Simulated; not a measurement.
# SiC/Be2C/HfN: a contact from a semiconductor to a metal, part 6 of 6

Wanted: barrier heights, local density of states and T(E) for SiC/Be2C/HfN. The semiconductor is SiC zinc blende(111), undoped, with its far face capped by hydrogen, and the metal is HfN rock salt(111), with Be2C fluorite(111) between them (whole trilayers). After relaxation the nearest pair at the metal is N–Be at 1.65 Å, along the normal. The common net has a side of 3.097 Å, which strains the semiconductor by +0.0 %, the layer between by +1.1 % and the metal by -3.3 %, against typed lattice constants near PBE's. The first steps treat the bulk crystals alone.

PBE DFT, plane waves, PAW files (the session's first sound run).

So far. Step 6 (The contact's transmission, atomic planes in the …): The semiconductor's channels close between -0.90 and +0.50 eV. In the worse lead the potential repeats within 83 meV, which the program flags as too much for a lead, so the metal lead, which has this step, is on the short side. At one or more of this run's solves the program warned of density in the dipole ramp over its bound, where dipole, forces and levels can be off.

### Step 9. The first cell with another functional

This step: PBEsol DFT, plane waves, PAW files; ballistic transmission by layer matching between semi-infinite leads.

System of this step: SiC/Be2C/HfN. The cell holds 34 atoms: 9 C, 7 Si, 4 Be, 7 N, 6 Hf and 1 H. Its edges and angles: a = 3.097 Å, b = 3.097 Å, c = 54.802 Å, α = 90.0°, β = 90.0°, γ = 120.0°. Regions: left electrode, 14 atoms (7 C and 7 Si); barrier, 6 atoms (4 Be and 2 C); right electrode, 13 atoms (7 N and 6 Hf). Vacuum lies along c.

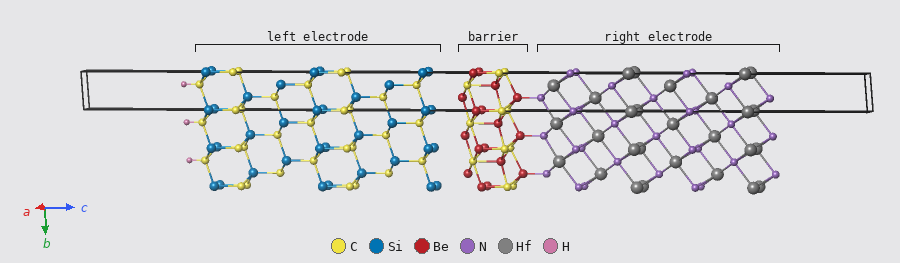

The cell of this step (carbon yellow, silicon blue, beryllium red, nitrogen purple, hafnium grey, hydrogen pink). Bonds to atoms that aren't drawn are left out. 1×3×1 cells are drawn. Some periodic images of atoms are drawn too.

The first cell is run again with another functional of like gap, which tests the alignment more than the gap.

input.yaml reads:

```yaml
crystal:
  lattice:
    - [3.097, 0.0, 0.0]
    - [-1.5485, 2.6820806755, 0.0]
    - [0.0, 0.0, 54.8015228618]
  atoms:
    - { symbol: C, position: [0.66666667, 0.33333333, 0.1478061115] }
    - { symbol: Si, position: [0.0, 0.0, 0.1593406329] }
    - { symbol: C, position: [0.0, 0.0, 0.1939484868] }
    - { symbol: Si, position: [0.33333333, 0.66666667, 0.2054830081] }
    - { symbol: C, position: [0.33333333, 0.66666667, 0.240090862] }
    - { symbol: Si, position: [0.66666667, 0.33333333, 0.2516253833] }
    - { symbol: C, position: [0.66666667, 0.33333333, 0.2862332372] }
    - { symbol: Si, position: [0.0, 0.0, 0.2977677585] }
    - { symbol: C, position: [0.0, 0.0, 0.3323756124] }
    - { symbol: Si, position: [0.33333333, 0.66666667, 0.3439101338] }
    - { symbol: C, position: [0.33333333, 0.66666667, 0.3785179877] }
    - { symbol: Si, position: [0.66666667, 0.33333333, 0.390052509] }
    - { symbol: C, position: [0.66666667, 0.33333333, 0.4248131508] }
    - { symbol: Si, position: [0.0, 0.0, 0.436174939] }
    - { symbol: Be, position: [0.33333333, 0.66666667, 0.479550625] }
    - { symbol: C, position: [0.66666667, 0.33333333, 0.4895366172] }
    - { symbol: Be, position: [0.0, 0.0, 0.5006949468] }
    - { symbol: Be, position: [0.66666667, 0.33333333, 0.5251900383] }
    - { symbol: C, position: [0.0, 0.0, 0.5335698127] }
    - { symbol: Be, position: [0.33333333, 0.66666667, 0.5498244323] }
    - { symbol: "N", position: [0.33333333, 0.66666667, 0.5799510647] }
    - { symbol: Hf, position: [0.66666667, 0.33333333, 0.5997382391] }
    - { symbol: "N", position: [0.0, 0.0, 0.6245399467] }
    - { symbol: Hf, position: [0.33333333, 0.66666667, 0.6493125844] }
    - { symbol: "N", position: [0.66666667, 0.33333333, 0.674085222] }
    - { symbol: Hf, position: [0.0, 0.0, 0.6988578597] }
    - { symbol: "N", position: [0.33333333, 0.66666667, 0.7236304974] }
    - { symbol: Hf, position: [0.66666667, 0.33333333, 0.748403135] }
    - { symbol: "N", position: [0.0, 0.0, 0.7731757727] }
    - { symbol: Hf, position: [0.33333333, 0.66666667, 0.7979484104] }
    - { symbol: "N", position: [0.66666667, 0.33333333, 0.822721048] }
    - { symbol: Hf, position: [0.0, 0.0, 0.8474936857] }
    - { symbol: "N", position: [0.33333333, 0.66666667, 0.8722663234] }
    - { symbol: H, position: [0.66666667, 0.33333333, 0.1277336766] }
kpoints:
  mp_grid: { grid: [12, 12, 1] }
scf:
  occupations: { method: fermi_dirac, width: 0.1 }
  max_iter: 150
hamiltonian:
  xc: pbesol
efield:
  axis: 3
  dipole_correction: true
output:
  transmission:
    kmesh: [18, 18]
    e_range: [-2.5, 2.5]
    de: 0.05
    leads: [[5, 7], [26, 28]]
  dos: { projected: true, e_range: [-6, 5], de: 0.05 }
  write_potential: true
  write_density: true
  volumetric_format: npy
```

Run with:

```
dft run input.yaml --threads 4 --pin off --max-ram 10240MiB --backend cpu --events-out ev --progress --plain --runs-dir out
```

Numbers of over 12 decimals in the logs are rounded to 6 here.

The log of the run:

```text
[...]
Crystal: 34 atoms, lattice volume = 455.204 Å³
Basis set: ecut = 420 eV, 8859 PW (Γ)
Bands: 166, of which v1, the nominal top of the filled ones, is band 132 counted from 1 (131 counted from 0)
Symmetry: 6 space group operations
[...]
k-points: 19 of 144 (time reversal used)
[...]
SCF iter   1: F=—  HF=-103208.723897 eV  |F-HF|=—  |Δ(HF+E_count)|=         —  Δρ=1.58e-2  dr2=9.45e1  ethr=1.77e-3  p=-0.228 e·Å  D=-9.08e-2 V/Å  ΔV_dip=4.98 eV  dr2_dipole=5.32e1  V_vac-E_F(+/−)=7.75/2.79 eV  ⟨swp⟩=7.5  Hψ=14832  notcnv=0  defer=157
[...]
SCF iter  20: F=-103208.112354 eV  HF=-103208.112354 eV  |F-HF|=3.09e-8  |Δ(HF+E_count)|=   3.19e-9  Δρ=1.22e-6  dr2=2.44e-8  ethr=3.79e-11  p=-0.223 e·Å  D=-8.85e-2 V/Å  ΔV_dip=4.85 eV  dr2_dipole=9.51e-9  V_vac-E_F(+/−)=8.22/3.37 eV  ⟨swp⟩=20.0  Hψ=14360  notcnv=0
[...]
SCF 1 converged in 20 iterations: F = -103208.112354 eV  dr2 = 2.44e-8
[...]
transmission: 161 of 1591 steps passed
transmission: 321 of 1591 steps passed
[...]
transmission: 1591 of 1591 steps passed
[...]
SCF converged after 20 iterations
Free energy (F): -103208.112354 eV
[...]
Internal energy: -103207.877532 eV  (E = F + TS)
E sigma→0 (E₀):  -103207.994943 eV
Entropy (-TS):   -0.234822 eV (-6.907 meV/atom)
Fermi energy:    9.687044 eV
Dipole field:    D = -0.088404 V/Å  (p = -0.222391 e·Å, saw-weighted, corrected)
Work function:   Φ+ = 8.2197 eV   Φ− = 3.3751 eV
[...]
--- Band table (eV; the first three rows and the last of 19) ---
  k-point 0: bands = [... 128 lower, 9.5252, 10.0121, 10.0538, 10.0538, 10.3693, 10.3693, 10.6798, 10.6798, ... 30 higher]
  k-point 1: bands = [... 128 lower, 9.5300, 9.8013, 9.8681, 10.1807, 10.1964, 10.2286, 10.4802, 10.8882, ... 30 higher]
  k-point 2: bands = [... 128 lower, 9.0589, 9.5126, 9.6340, 9.7546, 10.1091, 10.5506, 10.7209, 10.9574, ... 30 higher]
  k-point 18: bands = [... 128 lower, 8.8038, 8.8203, 9.7297, 10.7938, 10.8244, 10.8429, 11.1520, 11.3327, ... 30 higher]
--- Transmission ---
  basis      : 73 plane waves across, 43 finite elements along
  points     : 37, standing for a mesh of 18 x 18
[...]
channels       : 0.000000e0 a spin
[...]
slowest decay  : 0.1690 /Å at (0.5000, 0.0000)
[...]
channels       : 1.185185e0 a spin
[...]
slowest decay  : 0.3993 /Å at (0.3333, 0.3333)
  junction   : crystal 0 to crystal 1, 16.95 to 38.47 Å
    transmission   : 0.000000e0 a spin
[...]
```

Run time: 3.8 min. Hardware: 4 threads of Arm Neoverse V1, shared host; peak memory 2.8 GiB.

Numbers from this step:

```yaml
free_energy: -103208.1124 eV
fermi_energy: 9.687 eV
potential_step_in_the_lower_lead: 15.8 meV
potential_step_in_the_upper_lead: 84.5 meV
```

One spin. Transmission, zone mean against energy, zero at the Fermi level:

| energy (eV) | transmission, zone mean |
| --- | --- |
| -2.400 | 0.103 |
| -2.250 | 0.0953 |
| -2.200 | 0.0324 |
| -2.050 | 0.0336 |
| -2.000 | 0.0157 |
| -1.800 | 0.00711 |
| -1.600 | 0.00601 |
| -1.400 | 0.00826 |
| -1.250 | 0.0155 |
| -1.200 | 0.00449 |
| -1.000 | 0.00680 |
| -0.800 | 0 |
| -0.600 | 0 |
| -0.400 | 0 |
| -0.200 | 0 |
| 0.000 | 0 |
| 0.200 | 0 |
| 0.400 | 0 |
| 0.600 | 7.0e-5 |
| 0.800 | 2.3e-4 |
| 1.000 | 3.4e-4 |
| 1.200 | 5.3e-4 |
| 1.400 | 8.1e-4 |
| 1.600 | 0.00131 |
| 1.800 | 0.00194 |
| 2.000 | 0.00313 |
| 2.200 | 0.00795 |
| 2.400 | 0.0110 |

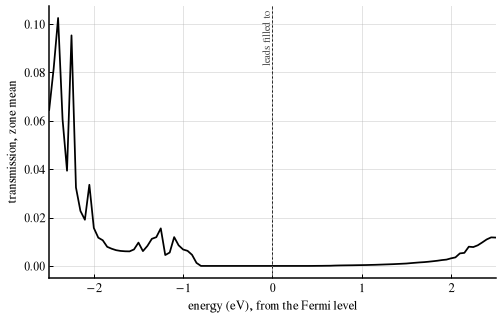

Transmission, zone mean, plotted against energy.

One spin. The open channels, zone mean by energy, zero at the Fermi level:

| energy (eV) | lower lead | upper lead |
| --- | --- | --- |
| -2.5000 | 1.58 | 0.287 |
| -2.2500 | 1.41 | 0.324 |
| -2.0000 | 1.26 | 0.417 |
| -1.7500 | 0.935 | 0.528 |
| -1.5000 | 0.620 | 0.620 |
| -1.2500 | 0.435 | 0.694 |
| -1.0000 | 0.157 | 0.864 |
| -0.7500 | 0 | 0.957 |
| -0.5000 | 0 | 1.03 |
| -0.2500 | 0 | 1.05 |
| 0.0000 | 0 | 1.19 |
| 0.2500 | 0 | 1.39 |
| 0.5000 | 0.00926 | 1.46 |
| 0.7500 | 0.0648 | 1.56 |
| 1.0000 | 0.120 | 1.59 |
| 1.2500 | 0.176 | 1.57 |
| 1.5000 | 0.213 | 1.76 |
| 1.7500 | 0.306 | 1.70 |
| 2.0000 | 0.361 | 1.59 |
| 2.2500 | 0.528 | 1.90 |
| 2.5000 | 0.602 | 2.21 |

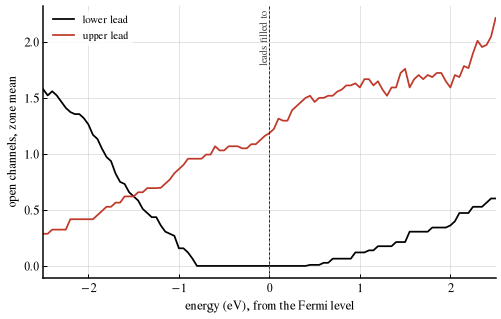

Open channels, zone mean against energy.

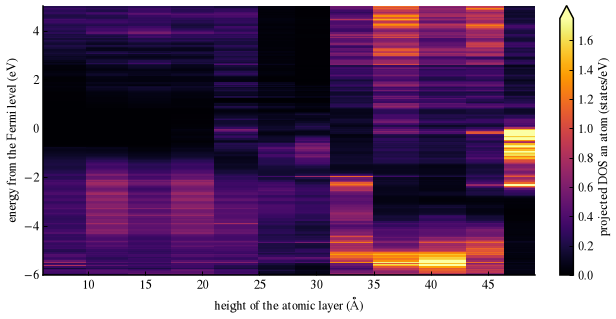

Projected DOS an atom over height of the atomic layer and energy from the Fermi level. Layers: H C Si C Si C Si C Si C Si C Si C Si Be C Be Be C Be N Hf N Hf N Hf N Hf N Hf N Hf N; projections on atoms miss part of the total, and the computed bands can run out at the top of the range; a column is the mean of 3 neighbouring layers, the last of those left over.

The semiconductor's channels close between -0.85 and +0.45 eV. In the worse lead the potential repeats within 84 meV, which the program flags as too much for a lead, so the metal lead, which has this step, is on the short side. At one or more of this run's solves the program warned of density in the dipole ramp over its bound, where dipole, forces and levels can be off.

### Step 10. A check of the settings

This step: PBE DFT, plane waves, PAW files; ballistic transmission by layer matching between semi-infinite leads; changed: output.transmission.de = 0.2, output.transmission.e_range = [-2, 2].

This run repeats an earlier one, its twin (the mis run, 6 atomic planes between the electrodes), with two settings changed (output.transmission.e_range, output.transmission.de; files written aside). The setting was drawn as a possible misstep, on purpose. Where the input is shown as a difference, that is against the step before, not the twin.

input.yaml, as its differences from that of step 9:

```diff
@@ -46,3 +46,3 @@
 hamiltonian:
-  xc: pbesol
+  xc: pbe
 efield:
@@ -53,4 +53,4 @@
     kmesh: [18, 18]
-    e_range: [-2.5, 2.5]
-    de: 0.05
+    e_range: [-2, 2]
+    de: 0.2
     leads: [[5, 7], [26, 28]]
```

The log of the run:

```text
[...]
Crystal: 34 atoms, lattice volume = 455.204 Å³
Basis set: ecut = 420 eV, 8859 PW (Γ)
Bands: 166, of which v1, the nominal top of the filled ones, is band 132 counted from 1 (131 counted from 0)
Symmetry: 6 space group operations
[...]
k-points: 19 of 144 (time reversal used)
[...]
SCF iter   1: F=—  HF=-104132.310361 eV  |F-HF|=—  |Δ(HF+E_count)|=         —  Δρ=1.45e-2  dr2=7.00e1  ethr=1.77e-3  p=-0.228 e·Å  D=-9.08e-2 V/Å  ΔV_dip=4.98 eV  dr2_dipole=4.17e1  V_vac-E_F(+/−)=7.66/2.71 eV  ⟨swp⟩=7.4  Hψ=14661  notcnv=0  defer=165
[...]
SCF iter  23: F=-104131.832016 eV  HF=-104131.832016 eV  |F-HF|=2.11e-8  |Δ(HF+E_count)|=   6.89e-8  Δρ=2.72e-6  dr2=5.46e-8  ethr=3.79e-11  p=-0.222 e·Å  D=-8.82e-2 V/Å  ΔV_dip=4.83 eV  dr2_dipole=1.03e-9  V_vac-E_F(+/−)=8.18/3.35 eV  ⟨swp⟩=19.2  Hψ=17329  notcnv=0
[...]
SCF 1 converged in 23 iterations: F = -104131.832016 eV  dr2 = 5.46e-8
[...]
transmission: 148 of 1480 steps passed
transmission: 296 of 1480 steps passed
[...]
transmission: 1480 of 1480 steps passed
[...]
SCF converged after 23 iterations
Free energy (F): -104131.832016 eV
[...]
Internal energy: -104131.596767 eV  (E = F + TS)
E sigma→0 (E₀):  -104131.714392 eV
Entropy (-TS):   -0.235249 eV (-6.919 meV/atom)
Fermi energy:    9.794726 eV
Dipole field:    D = -0.088162 V/Å  (p = -0.221782 e·Å, saw-weighted, corrected)
Work function:   Φ+ = 8.1823 eV   Φ− = 3.3509 eV
[...]
--- Band table (eV; the first three rows and the last of 19) ---
  k-point 0: bands = [... 128 lower, 9.6329, 10.1233, 10.1699, 10.1699, 10.4675, 10.4675, 10.7974, 10.7974, ... 30 higher]
  k-point 1: bands = [... 128 lower, 9.6371, 9.9098, 9.9664, 10.2867, 10.3101, 10.3384, 10.5886, 11.0028, ... 30 higher]
  k-point 2: bands = [... 128 lower, 9.1692, 9.6204, 9.7444, 9.8550, 10.2144, 10.6670, 10.8390, 11.0578, ... 30 higher]
  k-point 18: bands = [... 128 lower, 8.9291, 8.9337, 9.8379, 10.8956, 10.9264, 10.9456, 11.2852, 11.4352, ... 30 higher]
--- Transmission ---
  basis      : 73 plane waves across, 40 finite elements along
  points     : 37, standing for a mesh of 18 x 18
[...]
channels       : 0.000000e0 a spin
[...]
slowest decay  : 0.1809 /Å at (0.5000, 0.0000)
[...]
channels       : 1.185185e0 a spin
[...]
slowest decay  : 0.4006 /Å at (0.3333, 0.3333)
  junction   : crystal 0 to crystal 1, 16.95 to 38.47 Å
    transmission   : 0.000000e0 a spin
[...]
```

The job ended after 3 min (4 threads; peak memory 2.8 GiB).

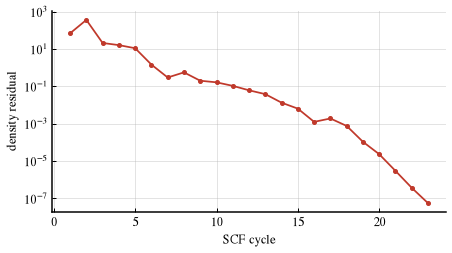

Residual by cycle in this run.

The run finished. A setting was moved off its sound value on purpose, so it serves as a test and not as the result.

The fault put into the input: an energy step too wide for a conductance (output.transmission.de = 0.2 and output.transmission.e_range = [-2, 2]).

The mean transmission between -2.00 and +2.00 eV (each run's own grid, so a coarse step samples sharp features differently) is 0.00201 against 0.00197 in the twin: a change of +2 %, at 0.73 times the CPU time.

### Step 11. Summary of results

| Property | Result |
| --- | --- |
| valence edge of the semiconductor lead against the Fermi level, 6 planes | -0.90 eV |
| conduction edge of the semiconductor lead against the Fermi level, 6 planes | +0.55 eV |
| valence edge of the semiconductor lead against the Fermi level, 9 planes | -0.90 eV |
| conduction edge of the semiconductor lead against the Fermi level, 9 planes | +0.50 eV |
| valence edge of the semiconductor lead against the Fermi level, 12 planes | -0.95 eV |
| conduction edge of the semiconductor lead against the Fermi level, 12 planes | +0.50 eV |
| valence edge of the semiconductor lead against the Fermi level, PBEsol | -0.85 eV |
| conduction edge of the semiconductor lead against the Fermi level, PBEsol | +0.45 eV |

In words: The metal's Fermi level lies in the gap of the semiconductor, 0.55 eV under the first conduction channel and 0.90 eV over the last valence one, as read in the lead, away from the contact; bands can bend on the way there. The edges are read from the typed mesh and energy grid, to 0.05 eV at best. Adding 6 atomic planes to the layer under the metal moves the conduction edge by -0.05 eV, about one grid step or less. PBEsol moves the edges to -0.85 and +0.45 eV, 1.30 eV apart on the grid against 1.45 eV. The semiconductor is undoped and only a few nanometres thick, with its far face capped by hydrogen. A semilocal functional narrows gaps, and the two barriers add up to the gap, so their sum is too small. No spin-orbit coupling, phonons, disorder or image charges enter; the interfaces are ordered, one cell wide and lattice-matched by strain. Semilocal gaps are too small, which can bring a band edge of the barrier nearer to the Fermi level than it is.

[Logs are printed without paths, hosts, clocks, repeated set-up lines and the standing remarks that a program may print on its own settings, such as how far it seeks lower states.]

[Hosts, paths, dates, database ids (printed as entryN), source tags and the programs' standing remarks are cut or masked in the printed files.]
